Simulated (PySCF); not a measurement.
# NMR shielding calculation of P₂H₃ (charge −1)

P₂H₃, charge −1, computed with GIAO PBE0/pcSseg-1 NMR shielding, non-relativistic, gas phase (PySCF 2.14.0).

The geometry comes from this level: GFN2-xTB. Figures and captions count atoms from 1; the log counts them from 0 in places.

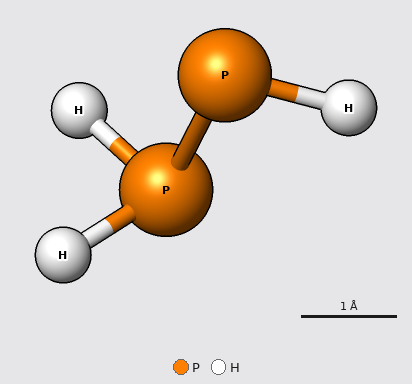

Figure 1. The structure (ball-and-stick view, seen at a tilt).

Summary:

- outcome: converged
- total energy: −684.214698 hartree
- HOMO: 0.66 eV
- LUMO: 6.11 eV
- isotropic shielding, P: 515.8 to 691.2 ppm
- isotropic shielding, H: 28.7 to 33.3 ppm
- hardware: 1 CPU thread, shared host
- wall time: 3.4 s
- peak memory: 0.28 GiB

Notes:

The highest filled orbital lies above zero: either the extra electron isn't bound at this level, or the self-interaction error of the functional lifts the level.

Input file:
```
{"job": {"kind": "nmr", "xc": "PBE0", "basis": "pcSseg-1"}, "charge": -1, "multiplicity": 1}
P      1.149953    -0.329190     0.666500
P     -0.505193     0.194077    -0.491270
H      1.967419    -0.196078    -0.424367
H     -1.161338     1.108674     0.341803
H     -1.442218    -0.774631    -0.109850
```

The first line tells a small driver script what to run in PySCF; the rest is the geometry in Å.

Launch command:
```bash
OMP_NUM_THREADS=1 python <driver script> task.json out
```

What the program printed:
```
coarse grid: 5112 points
cycle   1  E = -684.1618953776  dE =  1.998e-02  |g| = 3.000e-01  |ddm| = 2.100e+00
cycle   2  E = -684.1678060956  dE = -5.911e-03  |g| = 3.152e-01  |ddm| = 1.543e+00
cycle   3  E = -684.2023624282  dE = -3.456e-02  |g| = 3.325e-02  |ddm| = 7.447e-01
cycle   4  E = -684.2025799099  dE = -2.175e-04  |g| = 1.774e-02  |ddm| = 7.654e-02
cycle   5  E = -684.2026745440  dE = -9.463e-05  |g| = 2.615e-03  |ddm| = 3.321e-02
cycle   6  E = -684.2026766550  dE = -2.111e-06  |g| = 5.531e-04  |ddm| = 5.068e-03
final grid: 39968 points
cycle   7  E = -684.2146976441  dE = -8.280e-06  |g| = 1.672e-03  |ddm| = 1.590e-02
cycle   8  E = -684.2146979235  dE = -2.794e-07  |g| = 1.431e-03  |ddm| = 5.558e-03
cycle   9  E = -684.2146984438  dE = -5.203e-07  |g| = 1.113e-04  |ddm| = 2.517e-03
cycle  10  E = -684.2146984475  dE = -3.704e-09  |g| = 3.078e-05  |ddm| = 1.876e-04
cycle  11  E = -684.2146984478  dE = -3.125e-10  |g| = 4.169e-06  |ddm| = 5.526e-05
```

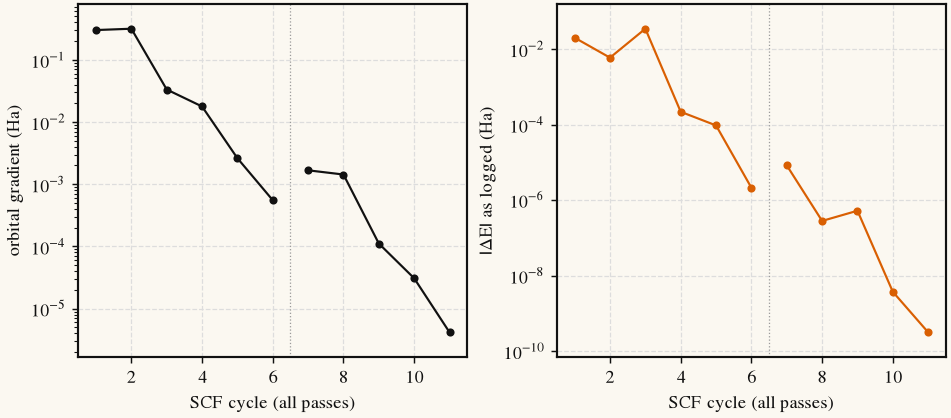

Figure 2. Convergence of the self-consistent field: orbital gradient and size of the energy change against the SCF cycle. The dotted line marks the change from a coarse to the final integration grid. The first 6 cycles use a coarse grid, the final grid takes over at cycle 7, and the field converges after 11 cycles in all.

```
converged SCF energy = -684.2146984478

GIAO shielding tensors (ppm)
atom      isotropic    diamagn.    paramagn.     s11        s22        s33       span
  0 P      691.220     967.662    -276.442    589.152    628.561    855.947    266.795
  1 P      515.774     965.883    -450.109    286.525    618.026    642.772    356.246
  2 H       33.270      32.423       0.847     25.735     32.329     41.744     16.009
  3 H       28.749      30.681      -1.933     21.659     27.630     36.957     15.298
  4 H       28.739      30.672      -1.933     21.625     27.609     36.982     15.357
```

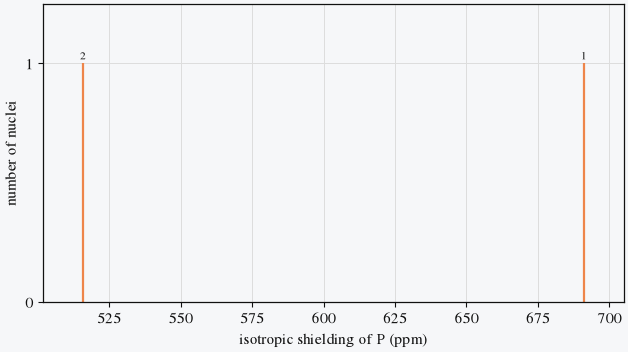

Figure 3. Isotropic shieldings of the phosphorus nuclei in this fixed geometry, labelled by atom number; shielding grows to the right, so chemical shift grows to the left. The least shielded is P2 (515.8 ppm), the most shielded P1 (691.2 ppm).

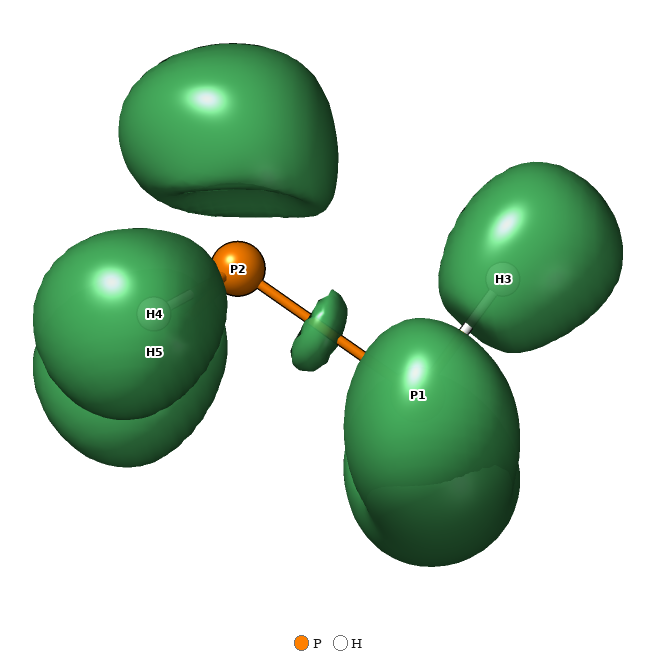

Figure 4. Isosurface of the electron localisation function at 0.85 (green), seen from the side. Core shells and regions of very low density are left out. Values along the shortest contacts: P–H (1.37 Å): the ELF climbs to about 1 towards the hydrogen, as it does in any bond to H.

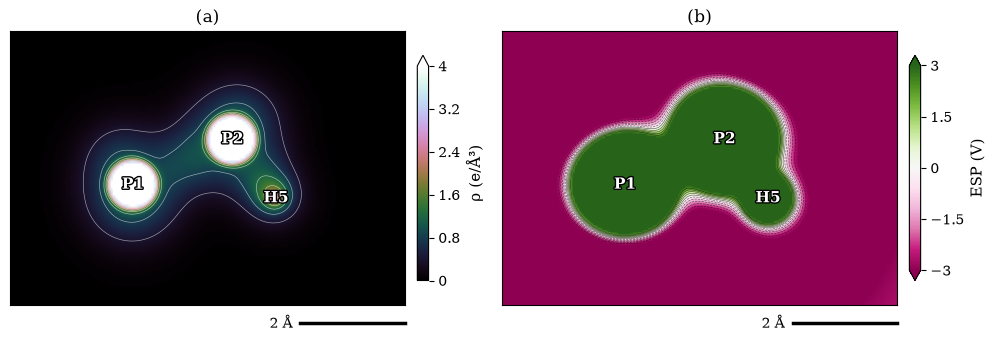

Figure 5. (a) electron density; (b) molecular electrostatic potential on the plane of atoms P1, P2 and H5. Atoms in the plane: P and H. P–P (2.09 Å): ρ is about 0.93 e/Å³ halfway.

Hardware used: one thread of Arm Neoverse V1. The machine was shared with other jobs.
